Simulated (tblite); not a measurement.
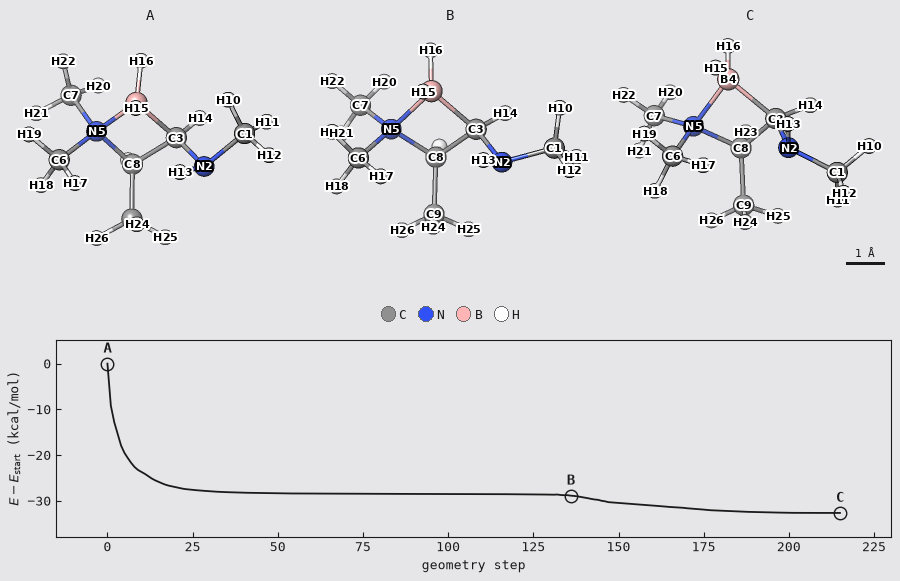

Frames of a relaxation of C6H17BN2, marked on the history of the run. A ball-and-stick model, seen at a tilt.

Computed with tblite 0.8.0, GFN2-xTB geometry optimisation, gas phase. 

Q: Describe the path.

A: H11 moves most after the best rigid fit: 2.20 Å. By element the largest moves are H 2.20 Å, C 1.05 Å, N 0.89 Å, B 0.71 Å. Some distances before and after: B4–N5 1.516 → 1.654 Å, N2–H13 1.080 → 1.016 Å, N5–C8 1.445 → 1.490 Å, C6–H18 1.130 → 1.093 Å. Among the angles between lasting bonds that change: B4–N5–C7 108.3° → 119.3°, C3–C8–C9 110.4° → 120.7°, C3–C8–H23 117.5° → 108.3°. Groups turn about N2–C3 by about 75°, N5–C8 by about 40°, C3–C8 by about 25°. The energy falls by 32.6 kcal/mol in 215 geometry steps. From step 0 to 136: H22 moves most (1.02 Å), energy −28.9 kcal/mol. From step 136 to 215: H11 moves most (1.46 Å), energy −3.78 kcal/mol.

The GFN2-xTB geometry optimisation behind this (26 atoms in its input) took 3.2 s of wall time on one thread of Arm Neoverse N1, with a peak memory of 0.18 GiB. The host was shared with other jobs, which can slow a run.
